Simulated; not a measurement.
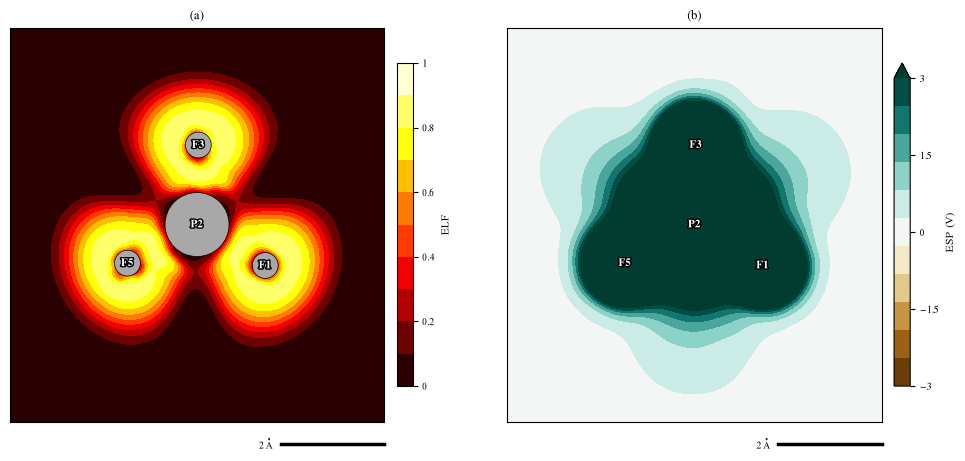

The picture shows: F5P. (a) electron localisation function; (b) electrostatic potential on the plane of atoms F1, P2 and F3. Grey discs cover the atomic cores in the ELF map.

Geometry: PBE0-D4/def2-TZVP.

Computed with RKS PBE0-D4/def2-TZVPP.

Input

```
crystal:
  periodic: [false, false, false]
  atoms:
    - {symbol: F, position_ang: [-0.029724, -1.188604, 0.981755]}
    - {symbol: P, position_ang: [0.000004, 0.000004, -0.000001]}
    - {symbol: F, position_ang: [-1.313889, 0.531263, -0.607423]}
    - {symbol: F, position_ang: [0.153697, -1.003060, -1.209737]}
    - {symbol: F, position_ang: [1.343607, 0.657354, -0.374339]}
    - {symbol: F, position_ang: [-0.153695, 1.003053, 1.209746]}
basis:
  gaussian: {orbitals: def2-TZVPP}
hamiltonian: {xc: pbe0, dispersion: d4}
output: {orbitals: {seedname: orbitals}}
```

Run with:

```sh
dft run in.yaml --threads 4 --pin off --events-out ev --progress --plain --max-ram 10444MiB
```

Read the bonding off the picture.

Answer. The section cuts through F and P sites.
P–F (1.54 Å): the ELF peaks at about 0.80 between the atoms (a shared but strongly polarised pair).
The ELF also peaks beside F1, F5 and F3, away from the bonds: lone-pair regions.
The potential has no marked negative region in this plane.

A run of the PBE0-D4/def2-TZVPP single point behind this (6 atoms in its input) took 1.6 s of wall time on 4 threads of Arm Neoverse V2. The host was shared, so the time is rough. The program was a development build.
